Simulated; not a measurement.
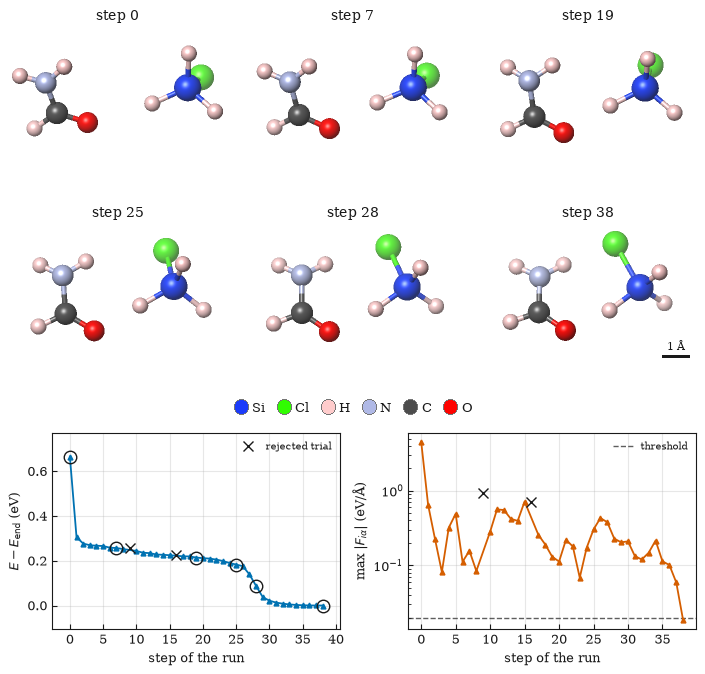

Frames of a relaxation of CH6ClNOSi, marked on the history of the run. A ball-and-stick model, seen at a tilt.

The run prepares the start of a later molecular dynamics calculation, from a guessed geometry.

Method: RKS PBE0-D4/STO-3G. Set-up: no spin polarisation; force threshold 0.02 eV/Å; at most 40 steps.

**Describe the path.**

The largest move after the best rigid fit is that of the Cl atom, 2.63 Å. By element the largest moves are Cl 2.63 Å, H 1.80 Å, N 1.14 Å, O 0.96 Å, Si 0.70 Å, C 0.60 Å. Among the contacts that change: Cl–Si 2.016 → 2.121 Å, C–N 1.345 → 1.402 Å, C–O 1.203 → 1.255 Å, H–N 1.008 → 1.046 Å. Bond angles that change, for instance: Cl–Si–H 108.8° → 103.4°, C–N–H 122.4° → 118.0°, H–Si–H 111.9° → 115.2°. The energy falls by 0.665 eV in 36 accepted moves (38 points after the start). The largest force component goes from 4.5 to 0.018 eV/Å. The line search rejected the trial steps at points 9, 16 of the run, counted from 0. From step 0 to 7: an H atom moves most (0.44 Å), energy −0.408 eV. From step 7 to 19: the Cl atom moves most (0.59 Å), energy −0.043 eV. From step 19 to 25: the Cl atom moves most (0.76 Å), energy −0.031 eV. From step 25 to 28: the Cl atom moves most (0.59 Å), energy −0.095 eV. From step 28 to 38: the Cl atom moves most (0.46 Å), energy −0.087 eV.

| step | E − E(0), eV | largest force component, eV/Å | note |
| --- | --- | --- | --- |
| 0 | 0.0000 | 4.5422 |  |
| 1 | -0.3595 | 0.6510 |  |
| 2 | -0.3885 | 0.2264 |  |
| 3 | -0.3960 | 0.0816 |  |
| 4 | -0.3982 | 0.3201 |  |
| 5 | -0.3994 | 0.4909 |  |
| 6 | -0.4069 | 0.1120 |  |
| 7 | -0.4085 | 0.1569 |  |
| 8 | -0.4131 | 0.0841 |  |
| 9 | -0.4087 | 0.9465 | rejected |
| 10 | -0.4217 | 0.2826 |  |
| 11 | -0.4295 | 0.5622 |  |
| 13 | -0.4373 | 0.4216 |  |
| 14 | -0.4389 | 0.3946 |  |
| 16 | -0.4403 | 0.7040 | rejected |
| 17 | -0.4455 | 0.2566 |  |
| 19 | -0.4510 | 0.1309 |  |
| 20 | -0.4537 | 0.1126 |  |
| 22 | -0.4601 | 0.1792 |  |
| 23 | -0.4665 | 0.0685 |  |
| 25 | -0.4825 | 0.3031 |  |
| 26 | -0.4895 | 0.4309 |  |
| 28 | -0.5779 | 0.2288 |  |
| 29 | -0.6280 | 0.2040 |  |
| 31 | -0.6522 | 0.1331 |  |
| 32 | -0.6571 | 0.1200 |  |
| 34 | -0.6627 | 0.2153 |  |
| 35 | -0.6641 | 0.1133 |  |
| 37 | -0.6652 | 0.0592 |  |
| 38 | -0.6652 | 0.0183 |  |

Limits of the set-up: the start holds two separate molecules, 2.5 Å apart at their closest, whose relative position is a soft coordinate; STO-3G is a minimal basis, so the numbers are rough.

The PBE0-D4/STO-3G relaxation behind this (11 atoms in its input) took 1.9 min of wall time on one thread of Intel Xeon Platinum 8259CL (Skylake/Cascade Lake), with a peak memory of 0.18 GiB. Command: `dft run input.yaml --threads 1 --pin off --max-ram 2048MiB --backend cpu --events-out ev --progress --plain --runs-dir out`. The host was shared, so the time is rough. The program was a development build.
